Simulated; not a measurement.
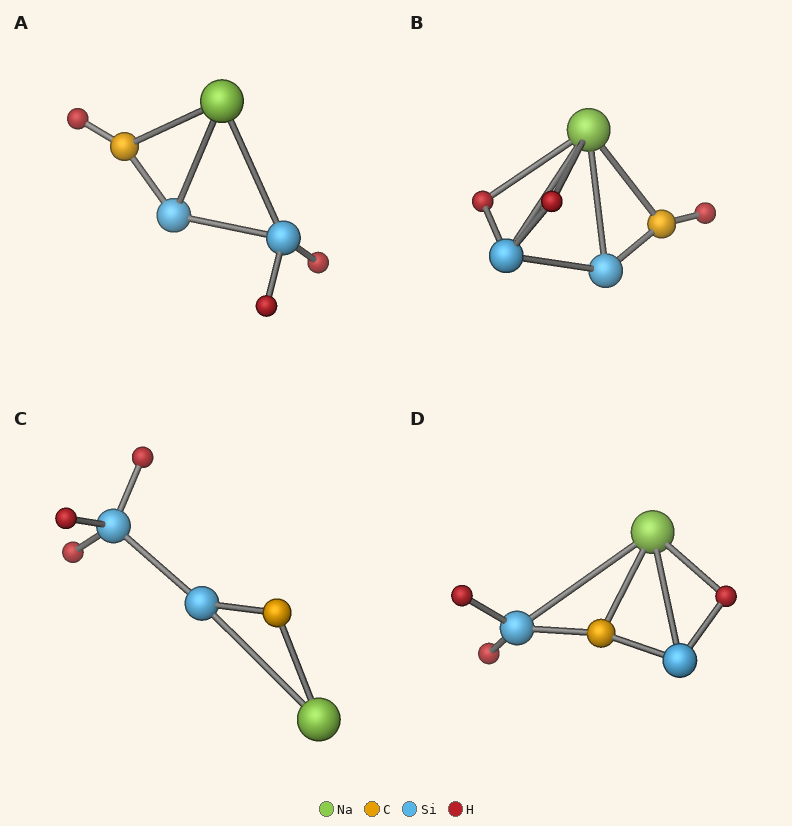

4 stationary structures of one formula. Geometries: PBE0-D4/def2-TZVP. Electronic energies: RHF-CCSD(T) (frozen core)/def2-TZVPP, without zero-point energy. No frequency run is at hand to confirm each as a minimum. Each is one conformer, not always the lowest.

Which is lowest in energy, and by how much?

D is lowest (Cs); A lies 0.133 eV above it (Cs), B lies 0.320 eV above it (Cs), C lies 1.179 eV above it.

Run times: 4 timed runs behind this (CCSD(T)/def2-TZVPP; inputs of 7 atoms) took 56 to 65 s of wall time each, on 2 threads of Arm Neoverse V1. The hosts were shared, and the program was a development build.
